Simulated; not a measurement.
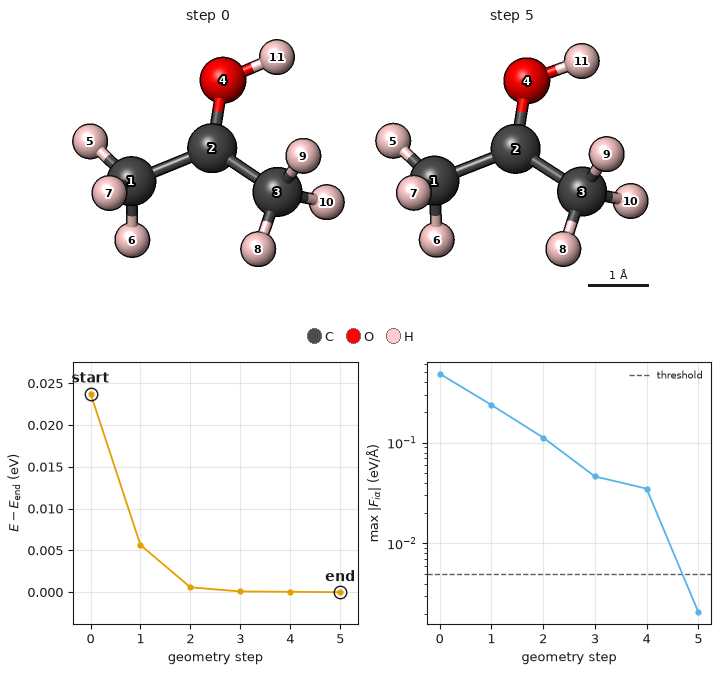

First and last geometry of a relaxation of C$_{3}$H$_{7}$O (charge +1), with the history of the run. Style: ball-and-stick. Shown at a tilt.

The start comes from GFN2-xTB.

Computed with RKS PBE0-D4/def2-TZVP.

The input:
```yaml
crystal:
  periodic: [false, false, false]
  atoms:
    - {symbol: C, position_ang: [-0.399350, 1.159620, -0.667210]}
    - {symbol: C, position_ang: [-0.159140, -0.213250, -0.242280]}
    - {symbol: C, position_ang: [0.605490, -0.507090, 0.970250]}
    - {symbol: O, position_ang: [-0.643210, -1.133090, -0.971570]}
    - {symbol: H, position_ang: [-0.984190, 1.202750, -1.583550]}
    - {symbol: H, position_ang: [-0.906210, 1.714010, 0.127360]}
    - {symbol: H, position_ang: [0.552830, 1.679180, -0.806410]}
    - {symbol: H, position_ang: [0.941840, 0.391170, 1.479810]}
    - {symbol: H, position_ang: [1.476280, -1.125630, 0.731000]}
    - {symbol: H, position_ang: [0.007680, -1.106400, 1.663970]}
    - {symbol: H, position_ang: [-0.492040, -2.061260, -0.701370]}
basis:
  gaussian: {orbitals: def2-TZVP}
total_charge: 1
hamiltonian: {xc: pbe0, dispersion: d4}
relax: {f_tol: 0.005, max_steps: 150}
```

Command:
```bash
dft run in.yaml --threads 2 --pin off --events-out ev --progress --plain --max-ram 32768MiB --backend cpu
```

Q: What do the curves and the structures tell?

A: It converged. The largest move after the best rigid fit is that of H11, 0.075 Å. By element the largest moves are H 0.075 Å, C 0.020 Å, O 0.010 Å. Among the contacts that change: C2–C3 1.463 → 1.469 Å, C1–H6 1.093 → 1.098 Å. Among the angles between lasting bonds that change: C2–O4–H11 118.0° → 114.4°. The energy falls by 0.024 eV in 5 geometry steps. Largest force component: 0.49 eV/Å at the start, 0.0021 eV/Å at the end. The run took about 40 core-seconds on a shared host.

```tsv
step	E − E(0), eV	largest force component, eV/Å
0	0.0000	0.4857
1	-0.0181	0.2379
2	-0.0232	0.1128
3	-0.0237	0.0464
4	-0.0237	0.0350
5	-0.0238	0.0021
```
